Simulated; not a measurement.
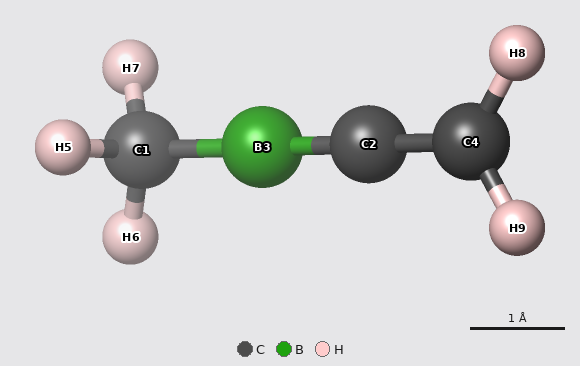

C3H5B, before the relaxation. A ball-and-stick model, seen at a tilt.



Method: RKS PBE0-D4/def2-TZVP.

Input
```yaml
crystal:
  periodic: [false, false, false]
  atoms:
    - {symbol: C, position_ang: [-0.337927, 0.697358, -1.744462]}
    - {symbol: C, position_ang: [0.137671, -0.367485, 0.925101]}
    - {symbol: B, position_ang: [-0.110776, 0.136891, -0.335619]}
    - {symbol: C, position_ang: [0.381528, -0.854136, 2.141554]}
    - {symbol: H, position_ang: [0.669813, 0.818466, -2.205293]}
    - {symbol: H, position_ang: [-0.813574, 1.699841, -1.751080]}
    - {symbol: H, position_ang: [-0.910170, 0.014507, -2.405923]}
    - {symbol: H, position_ang: [0.441307, -1.943678, 2.349546]}
    - {symbol: H, position_ang: [0.542107, -0.201773, 3.026185]}
basis:
  gaussian: {orbitals: def2-TZVP}
hamiltonian: {xc: pbe0, dispersion: d4}
relax: {f_tol: 0.005, max_steps: 200}
```

Command:
```bash
dft run in.yaml --threads 2 --pin off --events-out ev --progress --plain --max-ram 4352MiB
```

**What does the optimiser find from here?**

The largest moves after the best rigid fit, 0.042 Å, are those of H8 and H9. Largest moves by element: H 0.042 Å, C 0.025 Å, B 0.014 Å. Some distances before and after: C2–B3 1.380 → 1.362 Å, C2–C4 1.333 → 1.315 Å, C1–H6 1.110 → 1.093 Å, C1–H5 1.115 → 1.098 Å. The energy falls by 0.049 eV in 7 accepted moves (10 points after the start). The largest force component goes from 0.69 to 0.003 eV/Å. The line search rejected the trial steps at points 2, 4, 8 of the run, counted from 0.

Final geometry:

```xyz
9

C    -0.3307    0.6902   -1.7273
C     0.1421   -0.3647    0.9174
B    -0.1012    0.1326   -0.3265
C     0.3765   -0.8449    2.1185
H     0.6566    0.8135   -2.1914
H    -0.8042    1.6748   -1.7256
H    -0.9000    0.0152   -2.3705
H     0.4315   -1.9163    2.3194
H     0.5295   -0.2005    2.9861
```

The PBE0-D4/def2-TZVP run behind this (9 atoms in its input) took 28 s (wall time) on 2 threads of Arm Neoverse V2. The host was shared with other jobs. The program was a development build.
